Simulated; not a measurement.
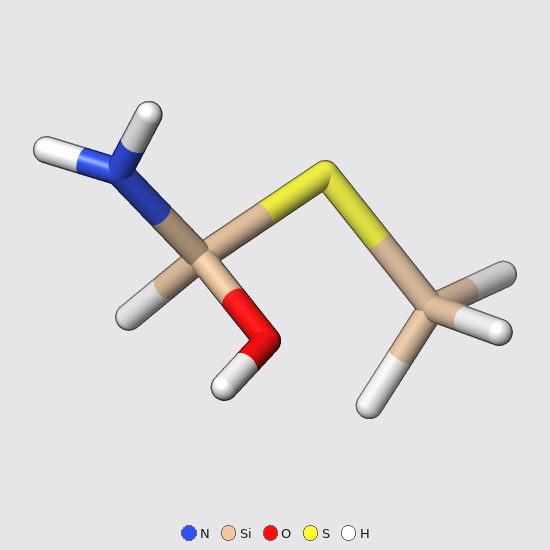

A stick model of a molecule.

What is the molecular formula?

H₇NOSSi₂, 12 atoms: 7 hydrogen, 1 nitrogen, 1 oxygen, 1 sulfur and 2 silicon.

How many bonds of each kind are drawn?

4 Si–H, 2 S–Si, 2 N–H, 1 N–Si, 1 O–Si, 1 O–H.

Give a SMILES string for it.

N[Si@H](O)S[SiH3]

The parts below concern this one geometry. Atoms keep their numbers from picture to picture. The geometry was computed by an optimisation with PBE0-D4/def2-TZVP.

### Symmetry

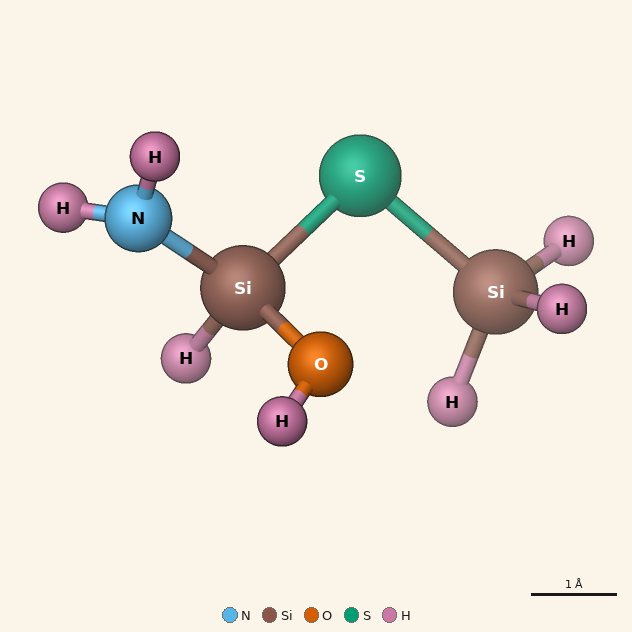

Depth is shown by fading: the farther an atom, the more it takes the colour of the background. Masses are those of the most abundant isotopes; constants are for the rigid equilibrium geometry.

What kind of rotor is it, and what are its rotational constants in MHz?

An asymmetric top (C1): A = 4551, B = 1545, C = 1238 MHz. Ray's parameter κ is −0.81, nearer the prolate limit.

### Vibrations

Harmonic vibrations computed with RKS PBE0-D4/def2-TZVP at a stationary point of the same level.

How many vibrational modes are there, and where do they lie?

30 modes: 35, 107, 156, 163, 229, 237, 292, 360, 406, 500, 519, 624, 643, 741, 767, 834, 881, 905, 931, 939, 948, 962, 1576, 2222, 2228, 2235, 2249, 3607, 3704, 3903 cm⁻¹.

### Charges

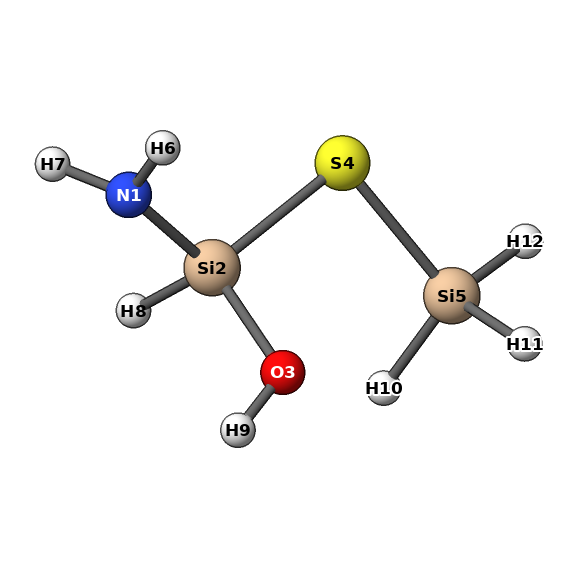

The questions are on Mulliken charges. Properties computed with RKS PBE0-D4/def2-TZVP.

Which atom carries the highest charge (most positive or least negative)?

Si2 (0.54 e).

And the lowest?

N1 (−0.62 e).

Give the Mulliken charges atom by atom.

```tsv
atom	value (e)
N1	−0.62
Si2	0.54
O3	−0.50
S4	−0.33
Si5	0.19
H6	0.25
H7	0.24
H8	−0.05
H9	0.32
H10	−0.02
H11	−0.01
H12	−0.02
```

### Dipole moment

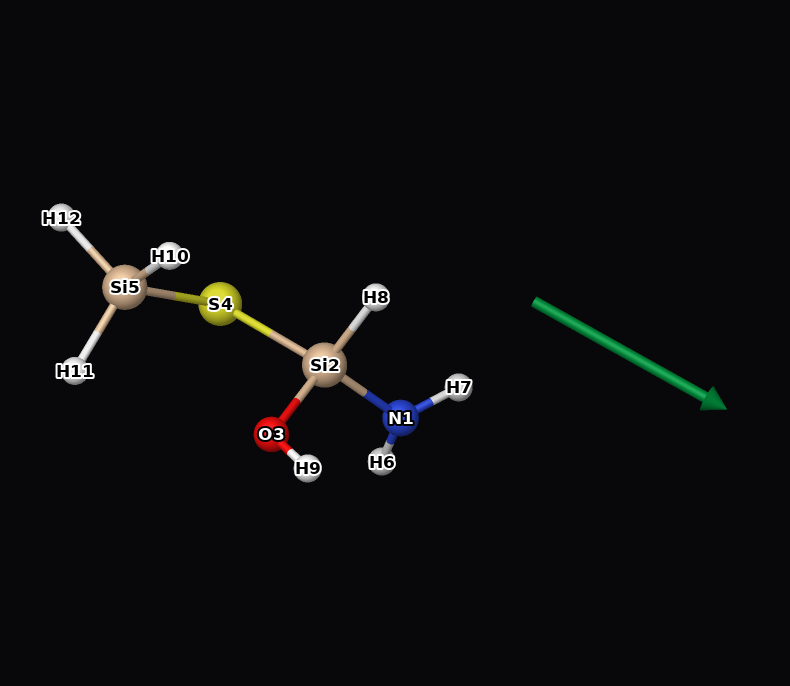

The arrow beside the molecule shows the direction of the dipole moment, from the negative to the positive end (its length means nothing). Method: RKS PBE0-D4/def2-TZVP.

How large is the dipole moment?

2.44 D; it points from the side of H12 to the side of H7 (the outermost atoms at the two ends).

Mulliken values depend strongly on the basis set and can even reverse the polarity of a bond.

Wall-clock times with 12 atoms in the input: PBE0-D4/def2-TZVP relaxation, 78 s; PBE0-D4/def2-TZVP vibrational analysis, 2.8 min. They ran on 4 threads of Arm Neoverse V2. Launch command: `dft run in.yaml --threads 4 --pin off --events-out ev --progress --plain --max-ram 10444MiB`. Each time covers all that its run computed. The hosts were shared with other jobs. The program was a development build.
